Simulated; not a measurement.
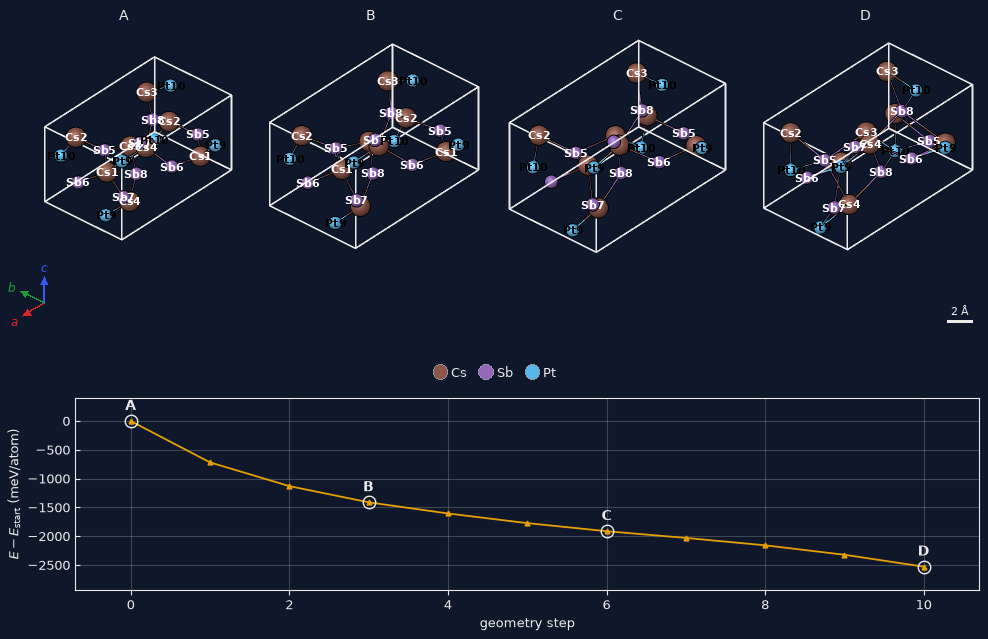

Frames of a relaxation of solid Cs$_{2}$Sb$_{2}$Pt (built on the Si2N2O-36 type type), marked on the history of the run. The picture is a ball-and-stick view of the conventional cell (2 times the calculation's cell), seen from a free direction. Lengths and directions refer to the drawn axes.

These are results of DFT, PBEsol, plane waves, PAW, not measurements. (plane-wave cutoff 420 eV; k-point mesh 4 × 4 × 4; occupations fermi dirac; smearing width 0.03 eV; no spin polarisation; cell and atoms relaxed; force threshold 0.01 eV/Å; at most 120 steps)

> What happens along the run?

The run was cut off at its time limit before the relaxation converged, so the last structure is only a point on the way. Over 10 geometry steps the energy falls by 2527 meV per atom. The largest force component goes from 3.8 to 1.7 eV/Å. The pressure goes from 21.54 to −3.46 GPa. The largest moves relative to the cell, 1.49 Å, are those of Sb5, Sb6, Sb7 and Sb8. Sb7 goes along [3 2 −1]. By element the largest moves are Sb 1.49 Å, Pt 1.43 Å, Cs 1.15 Å. Cell: a 13.356 → 15.233 Å (+14.1 %), b 8.270 → 8.994 Å (+8.8 %), c 7.300 → 8.327 Å (+14.1 %). Volume +41.5 %. Some distances before and after: Cs1–Sb7 2.597 → 4.061 Å, Cs1–Cs4 4.732 → 3.501 Å, Cs1–Sb5 2.585 → 3.696 Å, Cs1–Sb6 2.588 → 3.567 Å. Among the angles between lasting bonds that change: Cs2–Pt10–Cs3 151.5° → 68.4°, Sb5–Cs2–Pt10 108.1° → 55.1°, Sb6–Cs2–Pt10 111.8° → 158.6°. The space group stays Cmc2_1 (No. 36). From step 0 to 3: Cs and Pt atoms move most (0.41 Å), volume +39.1 %, energy −1410 meV per atom. From step 3 to 6: Pt atoms move most (0.63 Å), volume +10.3 %, energy −502 meV per atom. From step 6 to 10: Sb atoms move most (0.87 Å), volume −7.8 %, energy −615 meV per atom.

```csv
step,"E − E(0), meV/atom","largest force component, eV/Å","pressure, GPa","volume, Å³/atom"
0,0.00,3.7908,21.54,40.313
1,-717.26,1.2433,12.66,45.542
2,-1129.15,0.8928,7.18,51.058
3,-1410.17,0.8177,3.70,56.094
4,-1604.01,0.8839,1.49,59.558
5,-1771.39,0.7788,-0.33,61.465
6,-1911.88,0.5773,-1.67,61.892
7,-2028.35,0.7581,-2.19,60.835
8,-2156.64,0.9813,-2.65,59.676
9,-2320.46,1.3021,-3.10,58.406
10,-2527.31,1.6541,-3.46,57.045
```

Time and hardware: the PBEsol relaxation behind this (10 atoms in its input) was stopped at its time limit after 5.7 min of wall time on 4 threads of Intel Xeon at 2.5 GHz (Skylake/Cascade Lake), with a peak memory of 1.3 GiB. The command was `dft run input.yaml --threads 4 --pin off --max-ram 4608MiB --backend cpu --events-out ev --progress --plain --runs-dir out`. The host was shared, and the program was a development build.
